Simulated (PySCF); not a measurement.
C$_{3}$H$_{10}$O$_{3}$Si$_{3}$

```xyz
19

C     2.7518   -1.8649    1.0099
C     2.6492   -1.1332    0.0608
Si    2.4495   -0.0008   -1.3942
O     1.0032    0.7338   -1.3733
Si   -0.5886    0.6373   -1.1951
O    -0.9552    1.9851   -0.3864
C    -2.1732    2.2594    0.2381
O    -1.0382   -0.6830   -0.3780
Si   -1.0228   -1.6198    0.9405
H     2.8465   -2.5057    1.8398
H     2.5225   -0.7985   -2.6212
H     3.3957    1.1104   -1.3108
H    -1.2319    0.4999   -2.4883
H    -2.0224    3.1007    0.9153
H    -2.9310    2.5232   -0.5036
H    -2.5245    1.3928    0.8042
H    -2.4421   -1.7812    1.2723
H    -0.3068   -0.9719    2.0392
H    -0.3916   -2.8742    0.5385
```

Geometry: GFN2-xTB.

Computed with PBE0/pcSseg-1, SCF density, gas phase, non-relativistic in PySCF 2.14.0.

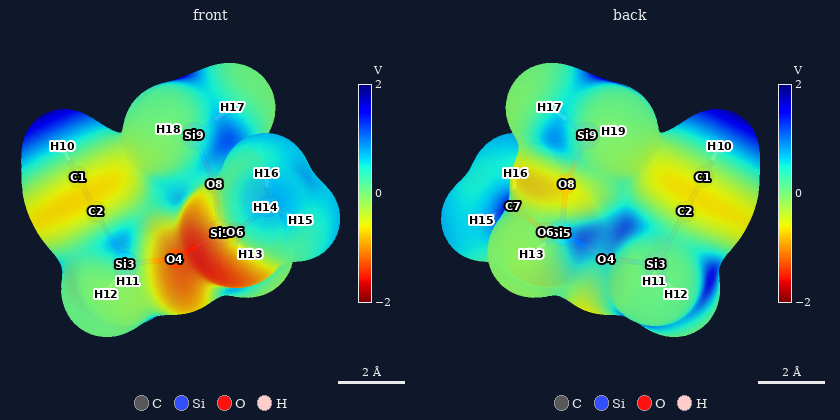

Figure 1. The molecular electrostatic potential painted on the density surface at 0.002 e/bohr³, seen from the front and from behind; red is negative and blue positive.

Question: Describe the electrostatic potential map.

Answer: The most negative region (about −1.5 V) lies over O6, the most positive (about +1.8 V) over Si9 and H10. O6 is a likely acceptor of a hydrogen bond.

Question: How polar is the molecule by this calculation?

Answer: Its dipole moment is 1.67 D.

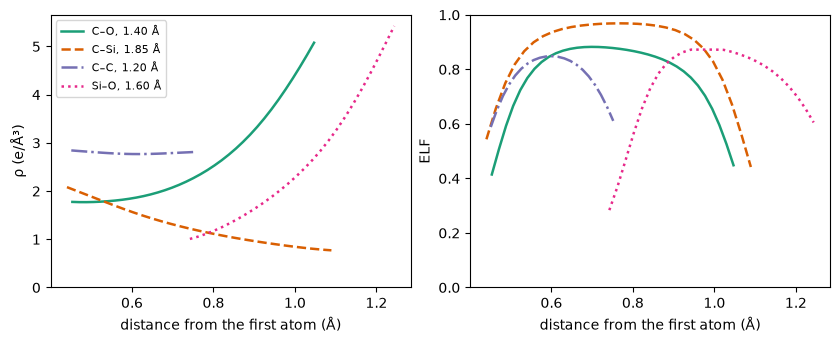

Figure 2. Total electron density and electron localisation function along straight lines between neighbouring atoms. The curves leave out the atomic cores.

Question: What can be read from the curves?

Answer: C–O (1.40 Å): the density is about 2.1 e/Å³ at the midpoint, with its minimum of 1.8 e/Å³ about 0.5 Å from C; the ELF peaks at about 0.90 between the atoms: a shared but strongly polarised pair.
C–Si (1.85 Å): ρ at the midpoint is about 0.93 e/Å³; the ELF peaks at about 0.95 between the atoms; a shared electron pair.
C–C (1.20 Å): the density is about 2.8 e/Å³ at the midpoint; the ELF peaks at about 0.85 between the atoms: a multiple bond.
Si–O (1.60 Å): ρ at the midpoint is about 1.2 e/Å³; the ELF peaks at about 0.85 between the atoms; a polar covalent bond.

Cost: the PBE0/pcSseg-1 NMR shielding run behind this (19 atoms in its input) took 61 s on one thread of Arm Neoverse V1, with a peak memory of 1 GiB. The host was shared with other jobs.
